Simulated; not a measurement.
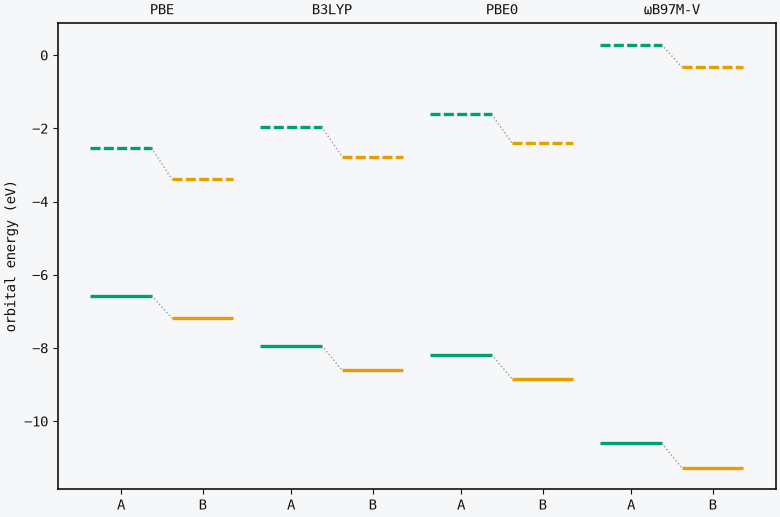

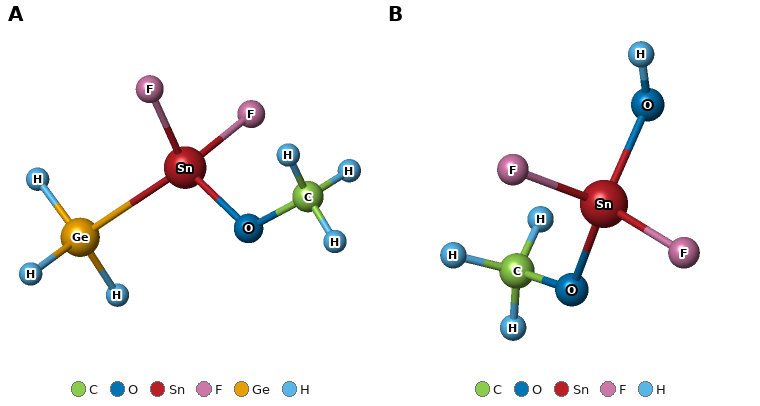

One change: A, CH₆F₂GeOSn (SMILES C[O][Sn]([F])([F])[GeH3]), becomes B, CH₄F₂O₂Sn (SMILES C[O][Sn]([OH])([F])[F]). GeH₃ on Sn is replaced by OH. HOMO (solid) and LUMO (dashed) computed in def2-TZVPP at PBE0-D4/def2-TZVP geometries, both minima by their frequencies, gas phase. Empty levels above zero depend strongly on the basis.

Q: What does the change do to HOMO and LUMO?

A: PBE: the HOMO falls by 0.61 eV, the LUMO falls by 0.86 eV, and the separation goes from 4.03 to 3.79 eV. B3LYP: the HOMO falls by 0.68 eV, the LUMO falls by 0.82 eV, and the separation goes from 5.98 to 5.84 eV. PBE0: the HOMO falls by 0.67 eV, the LUMO falls by 0.78 eV, and the separation goes from 6.56 to 6.45 eV. ωB97M-V: the HOMO falls by 0.68 eV, the LUMO falls by 0.62 eV, and the separation goes from 10.89 to 10.95 eV.

Q: Do the functionals agree on the effect?

A: They agree on the direction for both levels; the HOMO shift lies between −0.68 and −0.61 eV and the LUMO shift between −0.86 and −0.62 eV, while the separations themselves differ by up to 7.2 eV between functionals.

Known limits of this run: core potentials past krypton; spin-orbit coupling is left out, and with Sn it can shift these values; one conformer of each flexible molecule.
